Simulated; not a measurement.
# Bands of puckered GeS bilayer along high-symmetry lines in an electric field

Puckered GeS bilayer, a = 4.245 Å and b = 3.706 Å in the plane. A PBE calculation by the program (a plane-wave cutoff of 420 eV and 10 × 12 × 1 k-points). The field stands at right angles to the layer. Each panel has its zero at its own valence-band top.

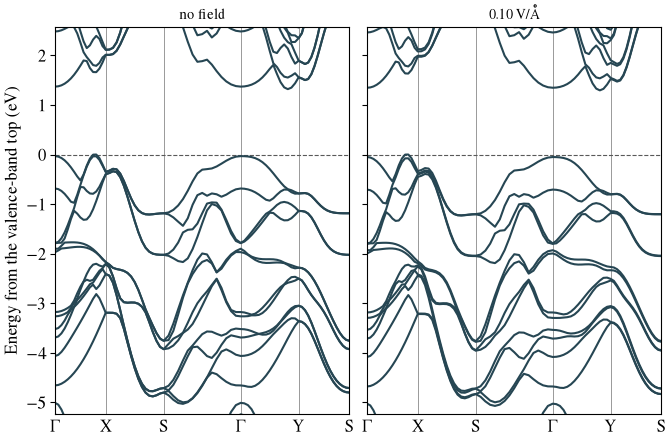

| field | gap on the path (eV) | smallest vertical gap (eV) | valence top | conduction bottom |
| --- | --- | --- | --- | --- |
| no field | 1.32 | 1.40 | between X and Γ (about 19 % of the way from X) | between Y and Γ (about 19 % of the way from Y) |
| 0.10 V/Å | 1.29 | 1.40 | between X and Γ (about 19 % of the way from X) | between Y and Γ (about 19 % of the way from Y) |

The gap on this path is largest with no field, 1.32 eV, and smallest with 0.10 V/Å, 1.29 eV. PBE as a rule gives too small a gap, so the measured one is probably larger. The run leaves out spin–orbit coupling, which splits some of these bands by up to a few tenths of an eV.

Wall times of the underlying runs (PBE-D3(BJ), GeS, 8 atoms, k-mesh 10×12×1, cutoff 420 eV), all on 4 threads of Intel Xeon Platinum 8488C (Sapphire Rapids), shared host:

| run | wall time |
| --- | --- |
| SCF, bands and DOS | 44 s |
| SCF and bands | 31 s |
